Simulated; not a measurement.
**Single-point calculation of CH₃NSe**

System: CH₃NSe, SMILES N.[C][Se].
Method: HF/cc-pVTZ, RHF.

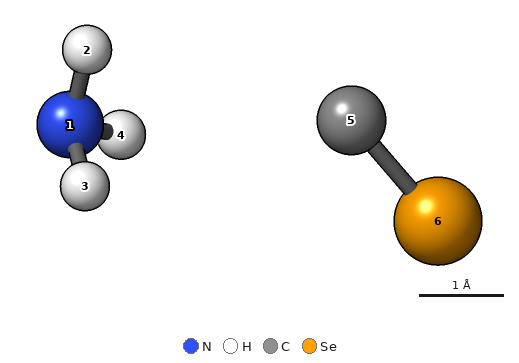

Figure 1. The input geometry (ball-and-stick view, seen at a tilt; atoms are numbered from 1 in the order of the input). Bond lengths as drawn: C–Se 1.66 Å and H–N 1.01 Å.

The input
```yaml
crystal:
  periodic: [false, false, false]
  atoms:
    - {symbol: N, position_ang: [0.980660, 0.535370, -0.402920]}
    - {symbol: H, position_ang: [1.066890, 0.682750, 0.592360]}
    - {symbol: H, position_ang: [0.120040, 0.956050, -0.722290]}
    - {symbol: H, position_ang: [0.960330, -0.457130, -0.589080]}
    - {symbol: C, position_ang: [-1.860550, -0.793950, 1.275410]}
    - {symbol: Se, position_ang: [-2.871320, -1.803550, 0.421820]}
basis:
  gaussian:
    orbitals: cc-pVTZ
hamiltonian:
  xc: hf
```

Hardware: 1 thread of Intel Xeon @ 2.50GHz (Skylake/Cascade Lake), 189 GiB of memory available, shared host.

Launched with:
```bash
dft run input.yaml --threads 1 --pin off --max-ram 2610MiB --events-out events.jsonl --progress --plain --runs-dir runs
```

Log
```
Functional definition: HF
  name "HF"
  exchange = exact_x
  correlation = 0
1110 factors; their error is unknown
mean field evaluation 1: about -67858.5467 eV, gradient 3.1e1 eV
mean field evaluation 2: about -67860.1069 eV, gradient 1.6e1 eV
mean field evaluation 4: about -67860.6403 eV, gradient 1.1e0 eV
mean field evaluation 8: about -67860.6473 eV, gradient 3.7e-2 eV
mean field -67862.12839738 eV, -2493.8872200011 hartree, gradient 1.8e-5 eV, S^2 0.000000; 0 other end points of the search recorded, 0 dependent functions left out
reference -67862.12839738 eV, -2493.8872200011 hartree; 25, 25 occupied and 120, 120 virtual orbitals, 1110 factors
Total energy: -67862.12839738 eV, -2493.8872200011 hartree
```

Results in brief

| quantity | value |
| --- | --- |
| outcome | converged |
| total energy | −2493.887220 hartree |
| basis functions | 145 |
| SCF solution under orbital rotations | stable |
| wall time | 4.8 s |
| peak memory | 0.22 GiB |
